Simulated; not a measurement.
# Counting the atoms in a cell of HfC

HfC, cubic, space group Pm3̄m (No. 221), with a = 2.869 Å. The picture shows the structure after relaxing cell and atoms with PBEsol.

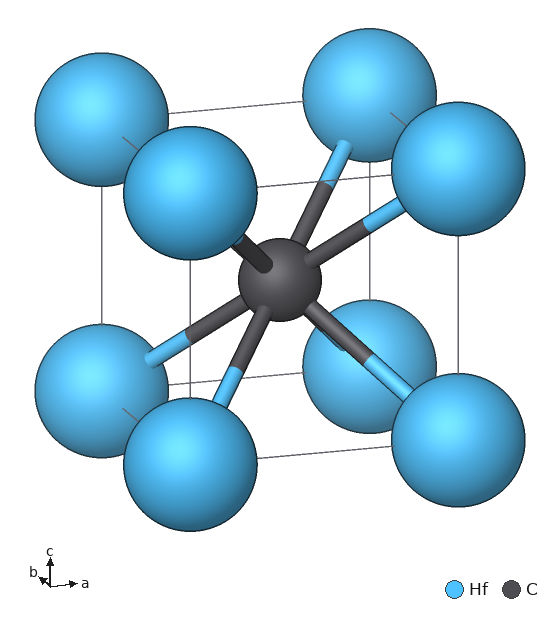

An atom on a face belongs half to this cell, one on an edge a quarter and one at a corner an eighth, since the neighbouring cells share it. That gives:

```
element        place  drawn  share of each  atoms
     Hf  at a corner      8            1/8      1
      C       inside      1              1      1
```

So the cell holds 1 Hf and 1 C, which is one formula unit of HfC.

Its volume is 23.60 Å³ and the atoms in it weigh 190.50 u, so the density is 190.50 × 1.6605 / 23.60 = 13.40 g/cm³.

The structure was constructed for the calculation and doesn't come from an experiment.

Run time: 3.4 s on 4 threads of Arm Neoverse V2, shared host (cell relaxation, PBEsol, HfC, 2 atoms, k-mesh 14×14×14, cutoff 420 eV).
